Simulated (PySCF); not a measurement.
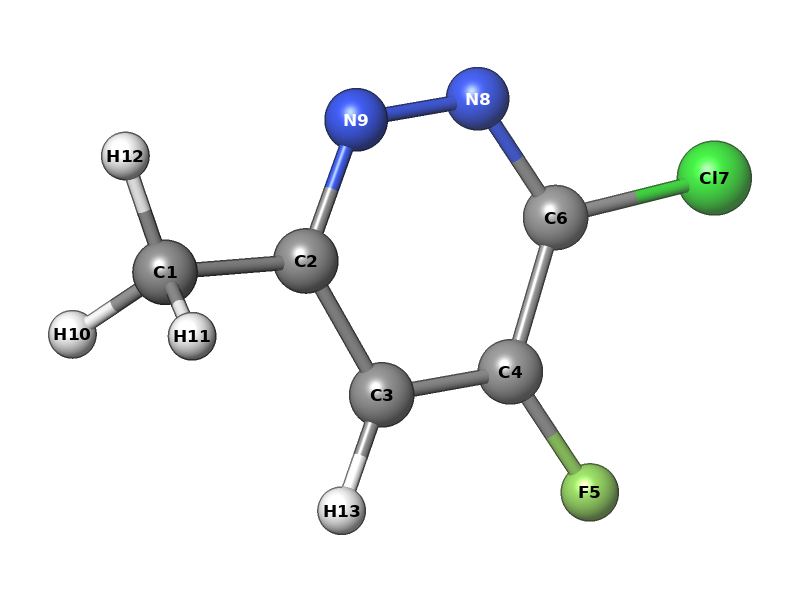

The geometry was computed by an optimisation with GFN2-xTB. No frequency run is at hand to confirm it as a minimum. Method: B3LYP/pcJ-1 indirect spin-spin coupling, non-relativistic, gas phase (PySCF 2.14.0). Isotopes: 13C, 19F, 1H, 15N.

Give the spin–spin coupling constants of these pairs, with the number of bonds between them: C4/F5, C3/F5, F5/C6, C2/F5, F5/N8, F5/H13.

```
   pair  bonds apart  J (Hz)
 C4, F5            1  −355.4
 C3, F5            2     6.3
 F5, C6            2     4.8
 C2, F5            3    −2.9
 F5, N8            3    −0.8
F5, H13            3     9.8
```

Density functionals are unreliable for couplings to fluorine, so those rows may be far off.

Timing: the B3LYP/pcJ-1 indirect spin-spin coupling run behind this (13 atoms in its input) took 59 s of wall time on one thread of Arm Neoverse V2, with a peak memory of 1.1 GiB. The host was shared, so the time is rough.
